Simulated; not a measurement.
# CH$_{3}$FSi$_{2}$: what the fields show

The calculation's input:

```
crystal:
  periodic: [false, false, false]
  atoms:
    - {symbol: C, position_ang: [-0.844378, -0.789175, -0.190432]}
    - {symbol: Si, position_ang: [-0.708595, -0.857939, 1.554483]}
    - {symbol: Si, position_ang: [0.453693, 0.394821, -0.268026]}
    - {symbol: F, position_ang: [0.155171, 1.935290, -0.564445]}
    - {symbol: H, position_ang: [-1.500197, -1.275955, -0.895195]}
    - {symbol: H, position_ang: [0.673826, 0.300579, 1.311438]}
    - {symbol: H, position_ang: [1.792582, 0.145862, -0.837669]}
basis:
  gaussian: {orbitals: def2-TZVPP}
hamiltonian: {xc: pbe0, dispersion: d4}
output: {orbitals: {seedname: orbitals}}
```

Run with:

```sh
dft run in.yaml --threads 2 --pin off --events-out ev --progress --plain --max-ram 4352MiB
```

Geometry: PBE0-D4/def2-TZVP.

The calculation used an electronic-structure code, RKS PBE0-D4/def2-TZVPP.

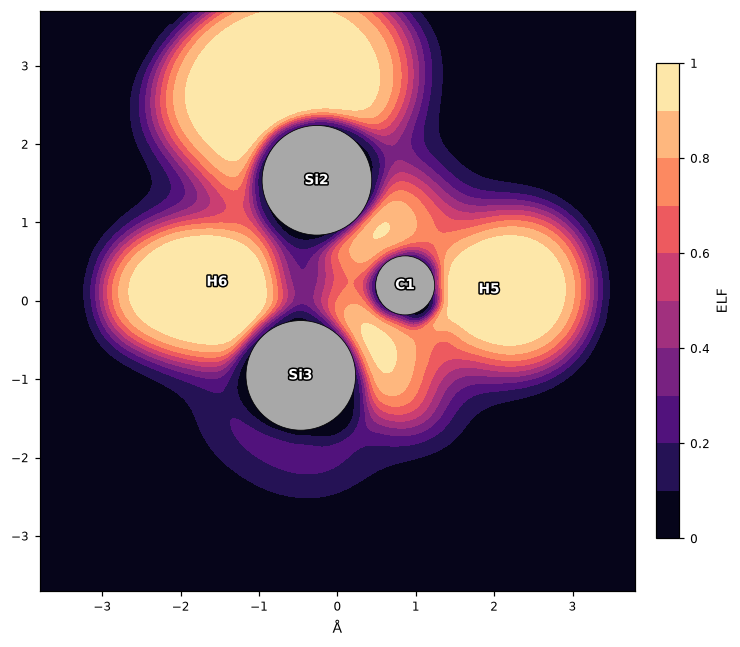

Figure 1. ELF on the plane of atoms Si2, C1 and Si3. Grey discs cover the atomic cores.

What do the fields say about this system?

Answer. The section cuts through C, Si and H sites.
C–Si (1.75 Å): the ELF peaks at about 0.90 between the atoms; localised, covalent bonding.
Si–Si (2.50 Å): the ELF is about 0.35 at the midpoint.
C–H (1.08 Å): the ELF climbs to about 1 towards the hydrogen, as it does in any bond to H: a covalent bond by its length.
The ELF also peaks beside Si2, away from the bonds: lone-pair regions.

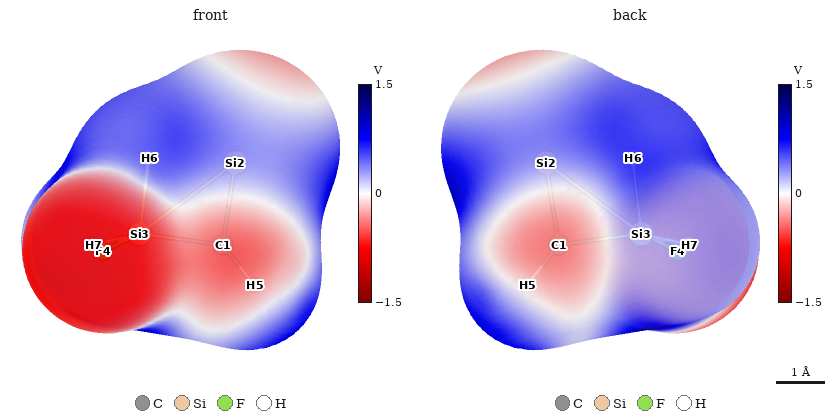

Figure 2. The molecular electrostatic potential painted on the density surface at 0.001 e/bohr³, seen from the front and from behind; the colour scale runs from red (negative) to blue (positive).

Describe the electrostatic potential map.

Answer. The most negative region (about −0.8 V) lies over F4, the most positive (about +1.1 V) over Si3.

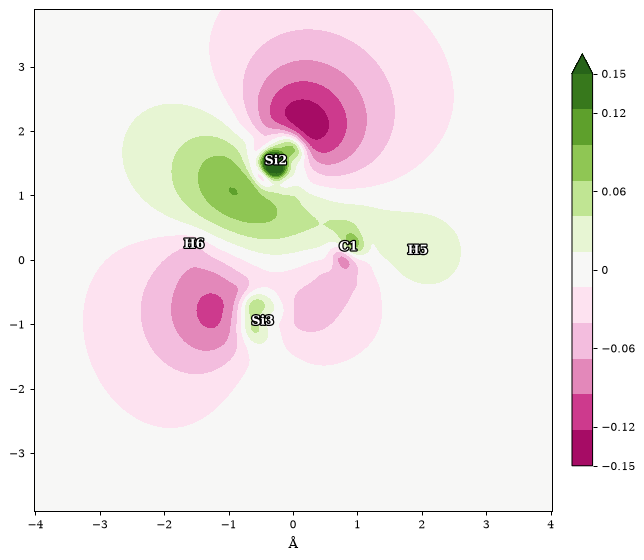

Figure 3. One frontier orbital on the plane of atoms Si3, C1 and H5 (values in Å⁻³ᐟ²; the overall sign is arbitrary).

Which orbital is it: HOMO or LUMO?

Answer. The LUMO, at −1.60 eV. By Hirshfeld shares it lies mainly on Si2 (about 65 %), C1 (about 20 %) and Si3 (about 10 %).

Cost: the PBE0-D4/def2-TZVPP run behind this (7 atoms in its input) took 1.9 s of wall time on 2 threads of Intel Xeon Platinum 8488C. The host was shared, and the program was a development build.
